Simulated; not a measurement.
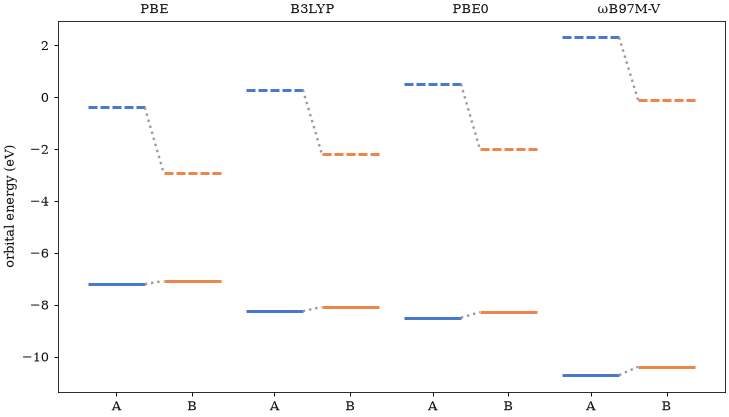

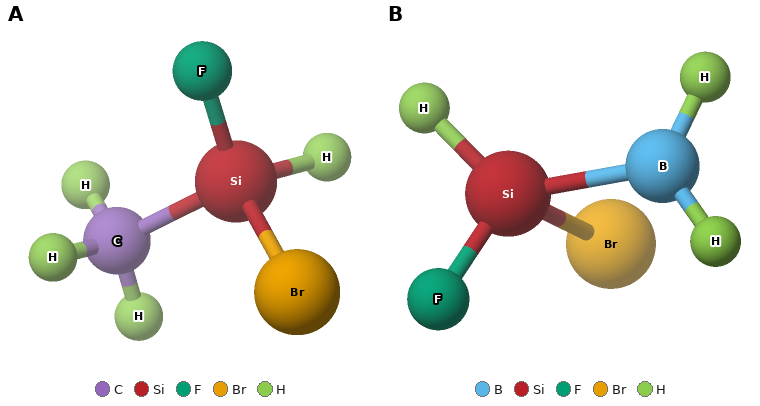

One change: A, CH₄BrFSi (SMILES C[Si@@H](F)Br), becomes B, BSiH₃BrF (SMILES B[Si@H](F)Br). CH₃ on Si is replaced by BH₂. HOMO (solid) and LUMO (dashed) computed in def2-TZVPP at PBE0-D4/def2-TZVP geometries, both minima by their frequencies, gas phase. Empty levels above zero depend strongly on the basis.

**What does the change do to HOMO and LUMO?**

PBE: the HOMO rises by 0.12 eV, the LUMO falls by 2.54 eV, and the separation goes from 6.80 to 4.15 eV. B3LYP: the HOMO rises by 0.16 eV, the LUMO falls by 2.47 eV, and the separation goes from 8.52 to 5.89 eV. PBE0: the HOMO rises by 0.21 eV, the LUMO falls by 2.51 eV, and the separation goes from 9.00 to 6.28 eV. ωB97M-V: the HOMO rises by 0.32 eV, the LUMO falls by 2.41 eV, and the separation goes from 13.01 to 10.28 eV.

**Do the functionals agree on the effect?**

They agree on the direction for both levels; the HOMO shift lies between 0.12 and 0.32 eV and the LUMO shift between −2.54 and −2.41 eV, while the separations themselves differ by up to 6.2 eV between functionals.
